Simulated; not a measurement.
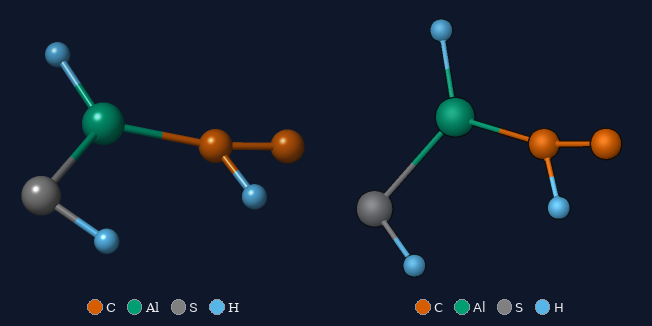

The same structure drawn twice, from different directions.

The computed structure is the end point of a PBE0-D4/def2-TZVP optimisation. No frequency run is at hand to confirm it as a minimum.

Give the formula.

C₂H₃AlS, 7 atoms: 2 carbon, 3 hydrogen, 1 aluminium and 1 sulfur.

How many sets of symmetry-equivalent atoms are there?

7: 1 C, 1 C, 1 Al, 1 S, 1 H, 1 H, 1 H.

Which point group does it belong to?

Cs.

How many bonds of each kind are drawn?

1 C–C, 1 C–Al, 1 S–H, 1 Al–S, 1 C–H, 1 Al–H. Sticks follow a distance rule.

The parts below concern this one geometry. Atoms keep their numbers from picture to picture.

### Dipole moment

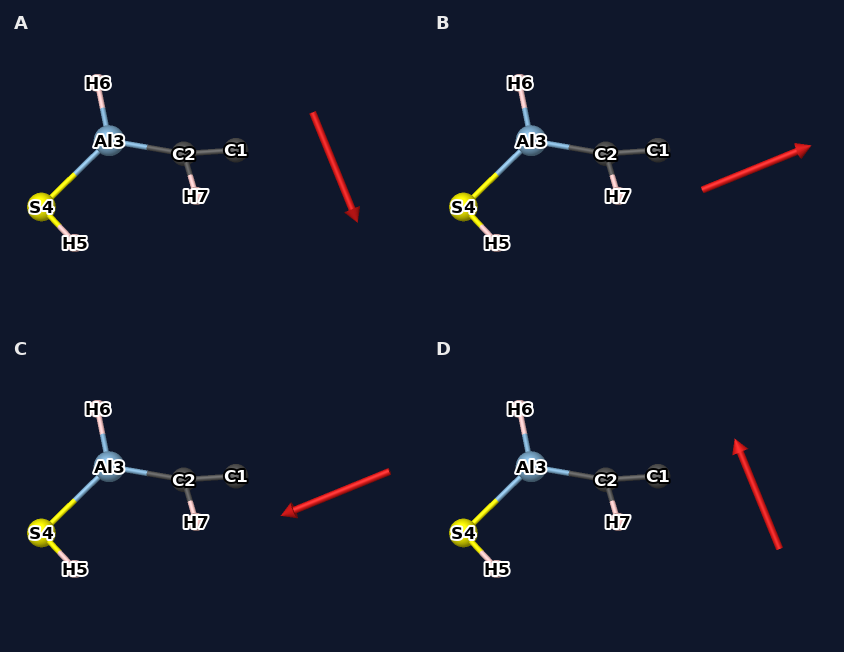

The same molecule four times, each with an arrow. No frequency run is at hand to confirm it as a minimum. Method: RKS PBE0-D4/def2-TZVP.

Which arrow points along the dipole moment, from the negative to the positive end?

C. The dipole moment is 2.12 D; it points from the side of C1 to the side of S4 (the outermost atoms at the two ends).

### Electronic properties

No frequency run is at hand to confirm it as a minimum. Properties computed with RKS PBE0-D4/def2-TZVPP.

What does the calculation give?

- HOMO energy (Kohn–Sham orbital): −8.24 eV
- LUMO energy (Kohn–Sham orbital): −1.88 eV
- HOMO–LUMO gap: 6.36 eV
- dispersion correction: −12.0 kJ/mol

### Charges

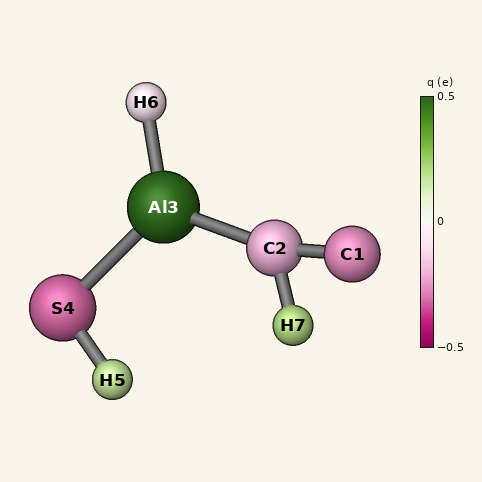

Atoms are coloured by their Mulliken charges. No frequency run is at hand to confirm it as a minimum. Level of theory: RKS PBE0-D4/def2-TZVP.

List the Mulliken charges.

```
atom  value (e)
  C1      −0.27
  C2      −0.21
 Al3       0.48
  S4      −0.31
  H5       0.17
  H6      −0.07
  H7       0.20
```

Mulliken values depend strongly on the basis set and can even reverse the polarity of a bond.

Wall times with 7 atoms in the input: PBE0-D4/def2-TZVPP, 2.8 s; PBE0-D4/def2-TZVP, 33 s. They ran on 2 threads of Arm Neoverse V1. Launch command: `dft run in.yaml --threads 2 --pin off --events-out ev --progress --plain --max-ram 4352MiB`. Each time covers all that its run computed. The hosts were shared, so the times are rough. The program was a development build.
